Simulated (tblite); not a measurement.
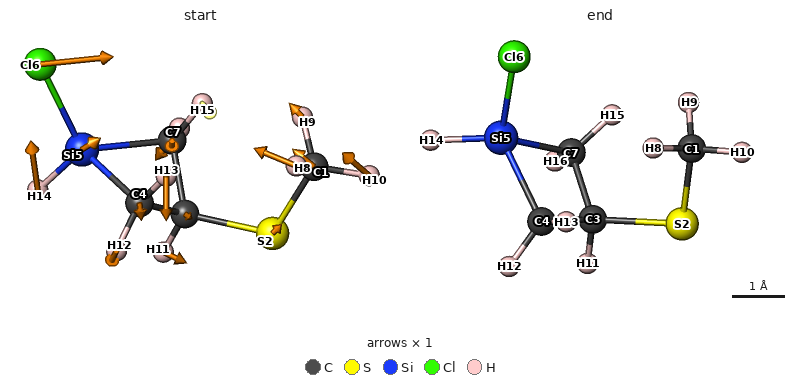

The structure of C4H9ClSSi before (left) and after (right) a relaxation, at one scale. The orange arrows give the displacements, at their true length.

A ball-and-stick model, seen at a tilt.

Level of theory: GFN2-xTB geometry optimisation, gas phase (tblite). 

Q: Summarise the run.

A: The atom that moves furthest after the best rigid fit is Cl6 (1.60 Å). By element the largest moves are Cl 1.60 Å, H 1.23 Å, C 0.58 Å, Si 0.55 Å, S 0.27 Å. Near-neighbour distances that change, for instance: C4–Si5 1.840 → 1.912 Å, Si5–C7 1.862 → 1.911 Å, Si5–Cl6 2.065 → 2.016 Å, C3–H11 1.126 → 1.090 Å. Bond angles that change, for instance: C4–C3–C7 87.6° → 100.9°, C1–S2–C3 112.4° → 102.5°, C4–Si5–C7 68.8° → 77.0°. Among other motions, torsion angles change about C3–C7 by about 40°, C3–C4 by about 40°, Si5–C7 by about 35°. Over 98 geometry steps the energy falls by 0.984 eV.

The GFN2-xTB geometry optimisation behind this (16 atoms in its input) took 0.84 s of wall time on one thread of Arm Neoverse V1, with a peak memory of 0.18 GiB. The host was shared with other jobs.
